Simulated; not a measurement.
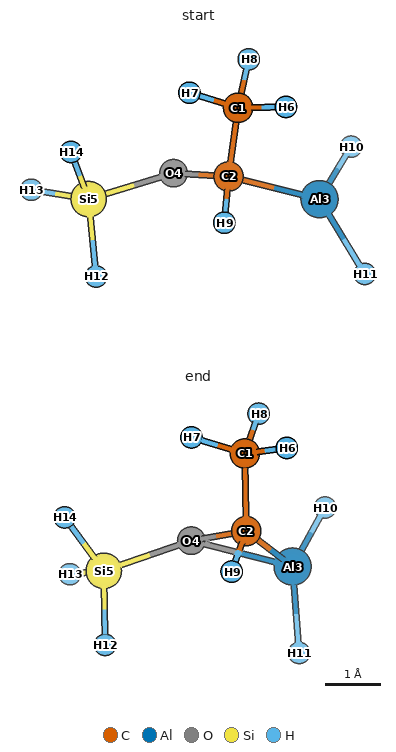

The structure of C₂H₉AlOSi (coarse preliminary run) before (top) and after (bottom) a relaxation, at one scale.

A ball-and-stick model, seen at a tilt.

The start comes from a force field.

Method: RKS PBE-D4/def2-SVP. (force threshold 0.03 eV/Å; at most 200 steps)

**What changed between the two?**

The atom that moves furthest after the best rigid fit is H11 (1.47 Å). By element the largest moves are H 1.47 Å, C 0.59 Å, Al 0.55 Å, O 0.48 Å, Si 0.38 Å. Near-neighbour distances that change, for instance: Al3–Si5 4.285 → 3.536 Å, Al3–O4 2.714 → 1.980 Å, C2–O4 1.428 → 1.546 Å, O4–Si5 1.783 → 1.710 Å. Among the angles between lasting bonds that change: Al3–C2–O4 104.4° → 67.0°, C1–C2–Al3 109.2° → 126.7°, Al3–C2–H9 103.2° → 118.6°. The energy falls by 0.801 eV in 14 accepted moves (15 points after the start). The largest force component goes from 2.5 to 0.02 eV/Å. The line search rejected the trial step at point 9 of the run, counted from 0. Cost: 27 s on 4 threads of Arm Neoverse V1, on a shared host.
